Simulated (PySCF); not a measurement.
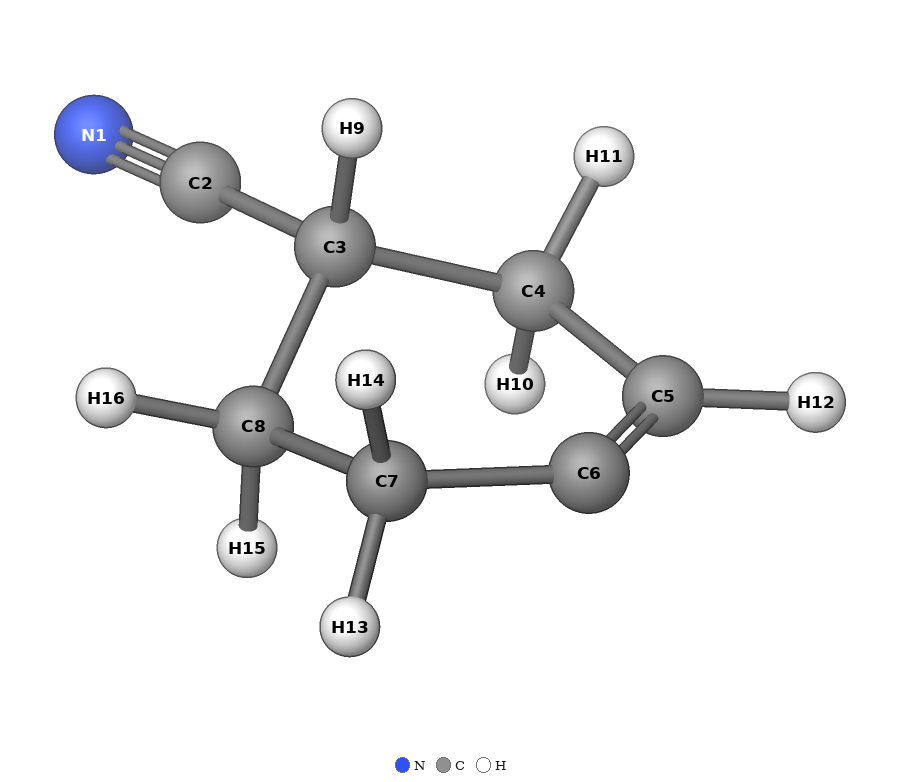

State: neutral, doublet. The geometry was computed by an optimisation with GFN2-xTB. No frequency run is at hand to confirm it as a minimum. Method: UKS B3LYP, pcH-1 on C H N, non-relativistic (PySCF 2.14.0). Fermi-contact and spin-dipolar terms alone, no spin-orbit part.

### Which nucleus has the largest dipolar (anisotropic) hyperfine coupling?

13C at C6: principal values −78.9, −58.5, 137.4 MHz.

List the isotropic and dipolar parts for the nuclei with the largest dipolar parts, one of each equivalent set.

```csv
atom,isotope,a_iso (MHz),dipolar part (MHz)
C6,13C,351.3,"−78.9, −58.5, 137.4"
C5,13C,6.5,"−19.5, 1.5, 18.0"
C4,13C,60.4,"−8.3, −7.3, 15.6"
H13,1H,39.6,"−7.2, −5.7, 13.0"
C8,13C,40.3,"−6.5, −6.0, 12.5"
C7,13C,22.0,"−6.5, −5.6, 12.1"
H12,1H,85.2,"−6.4, −5.4, 11.8"
H14,1H,6.9,"−6.9, −4.4, 11.3"
```

Cost: the PySCF run behind this (16 atoms in its input) took 70 s of wall time on one thread of Arm Neoverse V1, with a peak memory of 0.97 GiB. The host was shared with other jobs.
